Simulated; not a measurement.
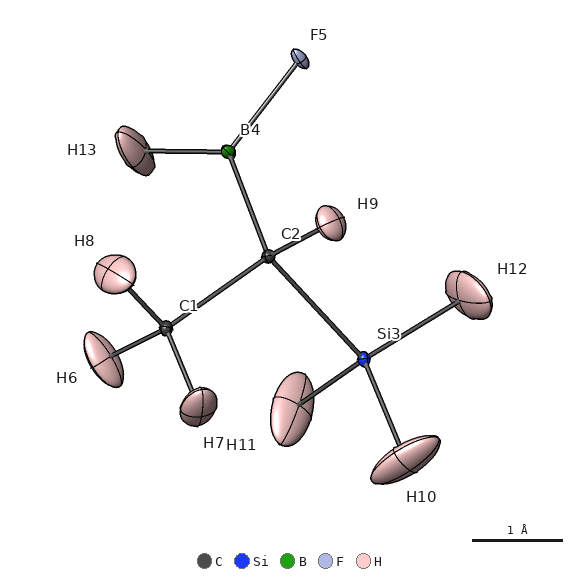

Displacement ellipsoids at the 50 % level, from the internal vibrations of the free molecule (harmonic, no overall translation or rotation; no half-axis is drawn under 0.075 Å). Vibrations computed with RKS PBE0-D4/def2-TZVP. Temperature: 100 K.

List U_eq and the three principal root-mean-square amplitudes for each kind of atom.

| atom | U_eq (Å²) | rms amplitudes (Å) |
| --- | --- | --- |
| C1 | 0.0023 | 0.034, 0.052, 0.056 |
| C2 | 0.0025 | 0.041, 0.051, 0.058 |
| Si3 | 0.0015 | 0.016, 0.030, 0.057 |
| B4 | 0.0034 | 0.039, 0.048, 0.079 |
| F5 | 0.0038 | 0.028, 0.039, 0.096 |
| H6 | 0.0256 | 0.079, 0.139, 0.226 |
| H7 | 0.0249 | 0.086, 0.136, 0.221 |
| H8 | 0.0246 | 0.087, 0.147, 0.212 |
| H9 | 0.0148 | 0.087, 0.135, 0.137 |
| H10 | 0.0413 | 0.097, 0.162, 0.297 |
| H11 | 0.0463 | 0.087, 0.165, 0.323 |
| H12 | 0.0421 | 0.091, 0.187, 0.288 |
| H13 | 0.0343 | 0.087, 0.135, 0.278 |

Cost: the PBE0-D4/def2-TZVP vibrational analysis behind this (13 atoms in its input) took 2.5 min of wall time on 4 threads of Intel Xeon 6975P-C. The host was shared, so the time is rough. The program was a development build.
